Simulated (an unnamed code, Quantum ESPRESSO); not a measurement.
# Evanescent states of BN, zinc blende type, lattice constant set to 3.63 Å, part 2 of 3

Aim: how fast states decay in the gap of BN, zinc blende type, lattice constant set to 3.63 Å.

Quantum ESPRESSO 7.5; plane-wave DFT, PBE, GBRV ultrasoft pseudopotentials; cross-check by the unnamed code with PAW datasets.

So far. Step 2 (Self-consistent run): The run needed 9 iterations to bring the estimated error under 1e-09 Ry.

**3. Complex bands with pwcond.x**

Level of this step: complex band structure by pwcond; plane-wave DFT, PBE, GBRV ultrasoft pseudopotentials (Quantum ESPRESSO).

ikind = 0 solves one period of the crystal for all kz, real and complex, at each energy and k across. ewind and epsproj trim the two-dimensional plane-wave basis; nz1 sets the subslabs.

cbs.in

```
&inputcond
  outdir = './out'
  prefixl = 'scf'
  band_file = 'cbs'
  ikind = 0
  ewind = 4.0
  epsproj = 1e-05
  nz1 = 7
  energy0 = 4.48
  denergy = -0.16
/
4
  0.00000000 0.00000000 1.00000000
  0.50000000 0.00000000 1.00000000
  0.50000000 0.50000000 1.00000000
  0.25000000 0.00000000 1.00000000
41
```

Launch:

```
$ OMP_NUM_THREADS=1 mpirun -n 2 pwcond.x -in cbs.in > cbs.out
```

Log:

```text
[banner, memory and clock lines left out]
Program PWCOND v.7.5 starts

          URL

     ./out/scf.save/

     IMPORTANT: XC functional enforced from input :
     Exchange-correlation= PBE
                           (   1   4   3   4   0   0   0)
     Any further DFT definition will be discarded
     Please, verify this is what you really want

     Reading collected, re-writing distributed wavefunctions

===== INPUT FILE containing the left lead =====

     GEOMETRY:

     lattice parameter (alat)  =       4.8505  a.u.
     the volume                =     161.3937 (a.u.)^3
     the cross section         =      23.5278 (a.u.)^2
     l of the unit cell        =       1.4142 (alat)
     number of atoms/cell      =            4
     number of atomic types    =            2

     crystal axes: (cart. coord. in units of alat)
               a(1) = (  1.0000  0.0000  0.0000 )
               a(2) = (  0.0000  1.0000  0.0000 )
               a(3) = (  0.0000  0.0000  1.4142 )

   Cartesian axes

     site n.     atom                  positions (alat units)
          1        B      tau(  1)=(  0.0000  0.0000  1.4142  )
          2        N      tau(  2)=(  0.5000  0.0000  0.3536  )
          3        B      tau(  3)=(  0.5000  0.5000  0.7071  )
          4        N      tau(  4)=(  0.0000  0.5000  1.0607  )

     nr1s                      =           20
     nr2s                      =           20
     nr3s                      =           27
     nr1sx                     =           20
     nr2sx                     =           20
     nr3sx                     =           27
     nr1                       =           24
     nr2                       =           24
     nr3                       =           32
     nr1x                      =           24
     nr2x                      =           24
     nr3x                      =           32

 _______________________________
  Radii of nonlocal spheres:

     type       ibeta     ang. mom.          radius (alat units)
       B          1         0                    0.2579
       B          2         0                    0.2579
       B          3         1                    0.2579
       B          4         1                    0.2579
       N          1         0                    0.2491
       N          2         0                    0.2491
       N          3         1                    0.2491
       N          4         1                    0.2491
----- General information -----

----- Complex band structure calculation -----

     nrx                       =           20
     nry                       =           20
     nz1                       =            7

     energy0               =         4.5E+00
     denergy               =        -1.6E-01
     nenergy               =         41
     ecut2d                =         4.0E+01
     ewind                 =         4.0E+00
     epsproj               =         1.0E-05

     number of k_|| points=    4
                       cryst. coord.
        k(    1) = (   0.0000000   0.0000000), wk =   0.2500000
        k(    2) = (   0.5000000   0.0000000), wk =   0.2500000
        k(    3) = (   0.5000000   0.5000000), wk =   0.2500000
        k(    4) = (   0.2500000   0.0000000), wk =   0.2500000
----- Information about left lead -----

     nocros                   =            8
     noins                    =           24
     norb                     =           40
     norbf                    =           40
     nrz                      =           27

      iorb      type   ibeta   ang. mom.   m       position (alat)
        1        1       1        0        1   taunew(   1)=(  0.0000  0.0000  0.0000)
        2        1       2        0        1   taunew(   2)=(  0.0000  0.0000  0.0000)
        3        1       3        1        1   taunew(   3)=(  0.0000  0.0000  0.0000)
        4        1       3        1        2   taunew(   4)=(  0.0000  0.0000  0.0000)
        5        1       3        1        3   taunew(   5)=(  0.0000  0.0000  0.0000)
        6        1       4        1        1   taunew(   6)=(  0.0000  0.0000  0.0000)
        7        1       4        1        2   taunew(   7)=(  0.0000  0.0000  0.0000)
        8        1       4        1        3   taunew(   8)=(  0.0000  0.0000  0.0000)
        9        2       1        0        1   taunew(   9)=(  0.5000  0.0000  0.3536)
       10        2       2        0        1   taunew(  10)=(  0.5000  0.0000  0.3536)
       11        2       3        1        1   taunew(  11)=(  0.5000  0.0000  0.3536)
       12        2       3        1        2   taunew(  12)=(  0.5000  0.0000  0.3536)
       13        2       3        1        3   taunew(  13)=(  0.5000  0.0000  0.3536)
       14        2       4        1        1   taunew(  14)=(  0.5000  0.0000  0.3536)
       15        2       4        1        2   taunew(  15)=(  0.5000  0.0000  0.3536)
       16        2       4        1        3   taunew(  16)=(  0.5000  0.0000  0.3536)
       17        1       1        0        1   taunew(  17)=(  0.5000  0.5000  0.7071)
       18        1       2        0        1   taunew(  18)=(  0.5000  0.5000  0.7071)
       19        1       3        1        1   taunew(  19)=(  0.5000  0.5000  0.7071)
       20        1       3        1        2   taunew(  20)=(  0.5000  0.5000  0.7071)
       21        1       3        1        3   taunew(  21)=(  0.5000  0.5000  0.7071)
       22        1       4        1        1   taunew(  22)=(  0.5000  0.5000  0.7071)
       23        1       4        1        2   taunew(  23)=(  0.5000  0.5000  0.7071)
       24        1       4        1        3   taunew(  24)=(  0.5000  0.5000  0.7071)
       25        2       1        0        1   taunew(  25)=(  0.0000  0.5000  1.0607)
       26        2       2        0        1   taunew(  26)=(  0.0000  0.5000  1.0607)
       27        2       3        1        1   taunew(  27)=(  0.0000  0.5000  1.0607)
       28        2       3        1        2   taunew(  28)=(  0.0000  0.5000  1.0607)
       29        2       3        1        3   taunew(  29)=(  0.0000  0.5000  1.0607)
       30        2       4        1        1   taunew(  30)=(  0.0000  0.5000  1.0607)
       31        2       4        1        2   taunew(  31)=(  0.0000  0.5000  1.0607)
       32        2       4        1        3   taunew(  32)=(  0.0000  0.5000  1.0607)
       33        1       1        0        1   taunew(  33)=(  0.0000  0.0000  1.4142)
       34        1       2        0        1   taunew(  34)=(  0.0000  0.0000  1.4142)
       35        1       3        1        1   taunew(  35)=(  0.0000  0.0000  1.4142)
       36        1       3        1        2   taunew(  36)=(  0.0000  0.0000  1.4142)
       37        1       3        1        3   taunew(  37)=(  0.0000  0.0000  1.4142)
       38        1       4        1        1   taunew(  38)=(  0.0000  0.0000  1.4142)
       39        1       4        1        2   taunew(  39)=(  0.0000  0.0000  1.4142)
       40        1       4        1        3   taunew(  40)=(  0.0000  0.0000  1.4142)
    k slab    z(k)  z(k+1)     crossing(iorb=1,norb)
    1   0.0000 0.0524 0.0524   1111111100000000000000000000000000000000
    2   0.0524 0.1048 0.0524   1111111111111111000000000000000000000000
    3   0.1048 0.1571 0.0524   1111111111111111000000000000000000000000
    4   0.1571 0.2095 0.0524   1111111111111111000000000000000000000000
    5   0.2095 0.2619 0.0524   1111111111111111000000000000000000000000
    6   0.2619 0.3143 0.0524   0000000011111111000000000000000000000000
    7   0.3143 0.3666 0.0524   0000000011111111000000000000000000000000
    8   0.3666 0.4190 0.0524   0000000011111111000000000000000000000000
    9   0.4190 0.4714 0.0524   0000000011111111111111110000000000000000
   10   0.4714 0.5238 0.0524   0000000011111111111111110000000000000000
   11   0.5238 0.5762 0.0524   0000000011111111111111110000000000000000
   12   0.5762 0.6285 0.0524   0000000011111111111111110000000000000000
   13   0.6285 0.6809 0.0524   0000000000000000111111110000000000000000
   14   0.6809 0.7333 0.0524   0000000000000000111111110000000000000000
   15   0.7333 0.7857 0.0524   0000000000000000111111110000000000000000
   16   0.7857 0.8381 0.0524   0000000000000000111111111111111100000000
   17   0.8381 0.8904 0.0524   0000000000000000111111111111111100000000
   18   0.8904 0.9428 0.0524   0000000000000000111111111111111100000000
   19   0.9428 0.9952 0.0524   0000000000000000111111111111111100000000
   20   0.9952 1.0476 0.0524   0000000000000000000000001111111100000000
   21   1.0476 1.0999 0.0524   0000000000000000000000001111111100000000
   22   1.0999 1.1523 0.0524   0000000000000000000000001111111100000000
   23   1.1523 1.2047 0.0524   0000000000000000000000001111111111111111
   24   1.2047 1.2571 0.0524   0000000000000000000000001111111111111111
   25   1.2571 1.3095 0.0524   0000000000000000000000001111111111111111
   26   1.3095 1.3618 0.0524   0000000000000000000000001111111111111111
   27   1.3618 1.4142 0.0524   0000000000000000000000000000000011111111
 ngper, shell number =           69          13
 ngper, n2d =           69          65
---  E-Ef =    4.4800000  k =    0.0000000   0.0000000
---  ie =          1  ik =          1
 Nchannels of the left tip =            1
 Right moving states:
   k1(2pi/a)   k2(2pi/a)   E-Ef (eV)
   0.0401657  -0.0000000   4.4800000
 Left moving states:
   k1(2pi/a)   k2(2pi/a)   E-Ef (eV)
  -0.0401657  -0.0000000   4.4800000

---  E-Ef =    4.3200000  k =    0.0000000   0.0000000
---  ie =          2  ik =          1
 Nchannels of the left tip =            0
 Right moving states:
   k1(2pi/a)   k2(2pi/a)   E-Ef (eV)
 Left moving states:
   k1(2pi/a)   k2(2pi/a)   E-Ef (eV)
[... further energies and points left out ...]
---  E-Ef =   -1.7600000  k =    0.2500000   0.0000000
---  ie =         40  ik =          4
 Nchannels of the left tip =            3
 Right moving states:
   k1(2pi/a)   k2(2pi/a)   E-Ef (eV)
   0.0897652  -0.0000000  -1.7600000
  -0.3712435  -0.0000000  -1.7600000
  -0.4402585  -0.0000000  -1.7600000
 Left moving states:
   k1(2pi/a)   k2(2pi/a)   E-Ef (eV)
  -0.0897652  -0.0000000  -1.7600000
   0.3712435   0.0000000  -1.7600000
   0.4402585  -0.0000000  -1.7600000

---  E-Ef =   -1.9200000  k =    0.2500000   0.0000000
---  ie =         41  ik =          4
 Nchannels of the left tip =            3
 Right moving states:
   k1(2pi/a)   k2(2pi/a)   E-Ef (eV)
   0.0616663  -0.0000000  -1.9200000
  -0.3995005  -0.0000000  -1.9200000
  -0.4610457  -0.0000000  -1.9200000
 Left moving states:
   k1(2pi/a)   k2(2pi/a)   E-Ef (eV)
  -0.0616663  -0.0000000  -1.9200000
   0.3995005   0.0000000  -1.9200000
   0.4610457  -0.0000000  -1.9200000

Note: The following floating-point exceptions are signalling: IEEE_UNDERFLOW_FLAG
Note: The following floating-point exceptions are signalling: IEEE_UNDERFLOW_FLAG
```

Read from the output:

| Quantity | Value |
| --- | --- |
| peak of the smallest κ at the zone centre | 0.495 Å⁻¹ |
| energy of the peak at the zone centre | 3.36 eV |

K across = (0, 0) in the cell's reciprocal vectors; values within 0.0025 1/Å of each other count once, columns are sorted by size at each energy, a dash where no further value was kept. Table of Im kz of the slowest decaying states by energy, zero at the highest filled level of the SCF mesh:

```
energy (eV)  decay 1 (Å⁻¹)  decay 2 (Å⁻¹)  decay 3 (Å⁻¹)
      -1.92           1.16           2.31           2.42
      -1.60           1.12           2.29           2.40
      -1.12           1.08           2.25           2.37
      -0.80           1.04           2.23           2.35
      -0.48           1.01           2.21           2.34
       0.00          0.013           0.02          0.027
       0.32          0.204          0.927           2.16
       0.64          0.282          0.891           2.13
       1.12          0.357          0.362          0.836
       1.44          0.393          0.403          0.797
       1.92          0.433          0.451          0.734
       2.24          0.454          0.477          0.689
       2.56           0.47          0.499          0.641
       3.04          0.487          0.526          0.559
       3.36          0.495          0.541           1.92
       3.68          0.421          0.499          0.553
       4.16          0.265          0.501          0.566
       4.48            0.5          0.572           1.81
```

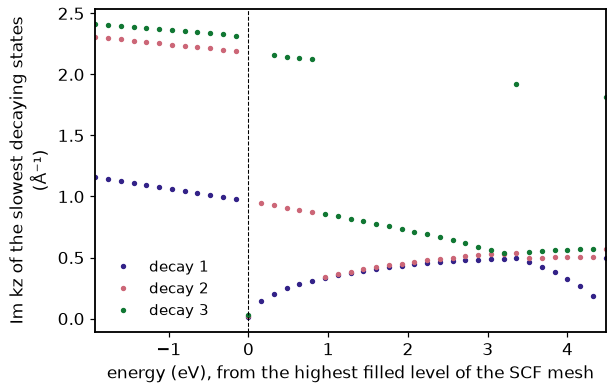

Im kz of the slowest decaying states against energy.

K across = (0, 0) in the cell's reciprocal vectors. Table of Re kz of states that move upwards by energy, zero at the highest filled level of the SCF mesh:

```
energy (eV)  channel 1 (Å⁻¹)  channel 2 (Å⁻¹)  channel 3 (Å⁻¹)
      -1.92           -0.620           -0.620           -0.553
      -1.60           -0.548           -0.548           -0.497
      -1.12           -0.438           -0.438           -0.406
      -0.80           -0.359           -0.359           -0.338
      -0.48           -0.270           -0.270           -0.257
       0.00                -                -                -
       0.32                -                -                -
       0.64                -                -                -
       1.12                -                -                -
       1.44                -                -                -
       1.92                -                -                -
       2.24                -                -                -
       2.56                -                -                -
       3.04                -                -                -
       3.36                -                -                -
       3.68                -                -                -
       4.16                -                -                -
       4.48           0.0695                -                -
```

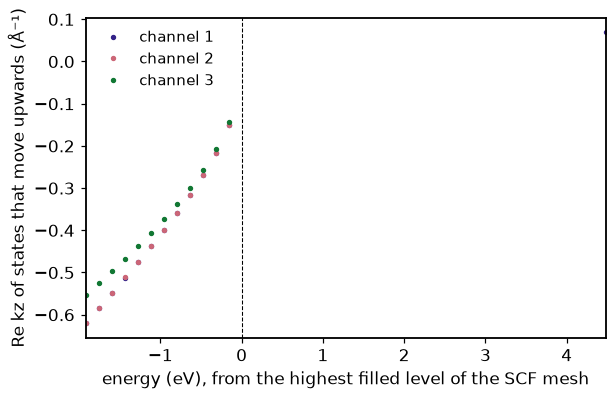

Re kz of states that move upwards against energy.

K across = (1/2, 0) in the cell's reciprocal vectors; values within 0.0025 1/Å of each other count once, columns are sorted by size at each energy, a dash where no further value was kept. The Im kz of the slowest decaying states by energy, zero at the highest filled level of the SCF mesh:

```
energy (eV)  decay 1 (Å⁻¹)  decay 2 (Å⁻¹)  decay 3 (Å⁻¹)
      -1.92          0.019          0.058           2.08
      -1.44           0.23          0.708           2.03
      -0.96          0.317           0.85           1.98
      -0.48          0.379          0.925           1.93
       0.00          0.428          0.969           1.88
       0.48          0.468          0.997           1.83
       0.96            0.5           1.01           1.78
       1.60          0.535           1.02           1.71
       2.08          0.556           1.02           1.65
       2.56          0.573           1.02           1.60
       3.04          0.587           1.01           1.54
       3.52          0.597          0.996           1.48
       4.00          0.603           0.98           1.42
       4.48          0.606           0.96           1.35
```

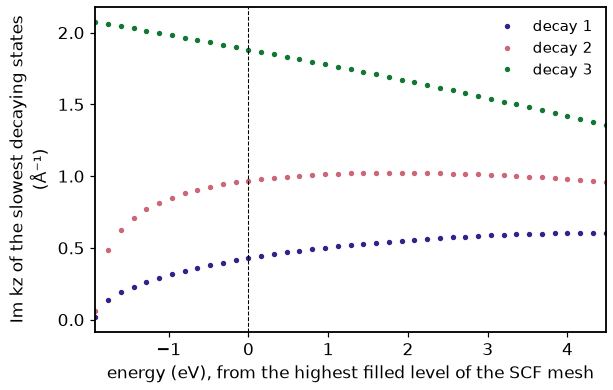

Im kz of the slowest decaying states against energy.

K across = (1/2, 1/2) in the cell's reciprocal vectors; values within 0.0025 1/Å of each other count once, columns are sorted by size at each energy, a dash where no further value was kept. Im kz of the slowest decaying states against energy, zero at the highest filled level of the SCF mesh:

```
energy (eV)  decay 1 (Å⁻¹)  decay 2 (Å⁻¹)  decay 3 (Å⁻¹)
      -1.92          0.469          0.606           2.85
      -1.44          0.478           0.63           2.83
      -0.96           0.48          0.648           2.80
      -0.48          0.478          0.661           2.78
       0.00          0.471           0.67           2.75
       0.48           0.46          0.675           2.73
       0.96          0.445          0.677           2.70
       1.60          0.417          0.675           2.66
       2.08           0.39           0.67           2.64
       2.56          0.357          0.662           2.61
       3.04          0.315          0.652           2.58
       3.52          0.262          0.639           2.55
       4.00          0.187          0.623           2.52
       4.48          0.604           2.50           2.75
```

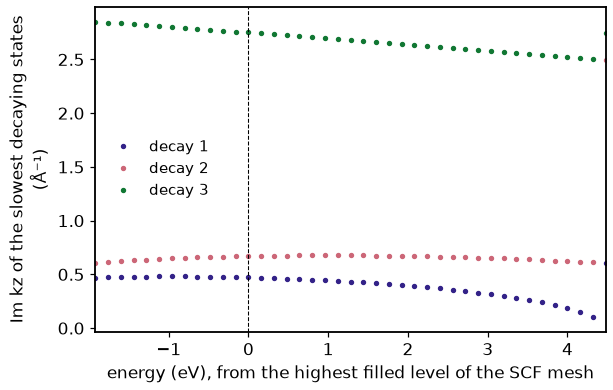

Im kz of the slowest decaying states, plotted against energy.

K across = (1/4, 0) in the cell's reciprocal vectors; values within 0.0025 1/Å of each other count once, columns are sorted by size at each energy, a dash where no further value was kept. The Im kz of the slowest decaying states by energy, zero at the highest filled level of the SCF mesh:

```
energy (eV)  decay 1 (Å⁻¹)  decay 2 (Å⁻¹)  decay 3 (Å⁻¹)
      -1.92           1.58           1.92           2.39
      -1.60           1.55           1.90           2.37
      -1.12           1.50           1.86           2.34
      -0.80          0.194           1.46           1.84
      -0.48          0.272           1.43           1.81
       0.00          0.316          0.352           1.38
       0.32          0.392          0.406           1.34
       0.64          0.425          0.473           1.30
       1.12          0.467          0.549           1.25
       1.44           0.49          0.589           1.21
       1.92          0.518          0.637           1.15
       2.24          0.534          0.664           1.11
       2.56          0.547          0.687           1.07
       3.04          0.563          0.715           1.01
       3.36           0.57          0.729          0.966
       3.68          0.576          0.742          0.921
       4.16          0.581          0.755           0.85
       4.48          0.582          0.761            0.8
```

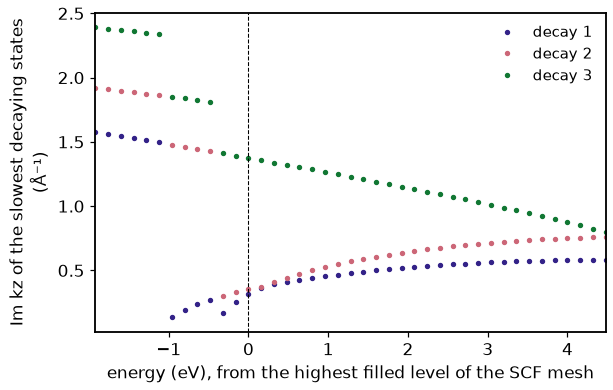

Im kz of the slowest decaying states, plotted against energy.

(Continued in part 3 of 3.)

[Logs are printed without paths, hosts, clocks, repeated set-up lines and the standing remarks that a program may print on its own settings, such as how far it seeks lower states.]

[Hosts, paths, dates, database ids (printed as entryN), source tags and the programs' standing remarks are cut or masked in the printed files.]

[Maps of the electrostatic potential energy from the unnamed code leave out the sawtooth potential of an applied field or a dipole correction, so their vacuum need not be flat; planar profiles and work functions include it.]
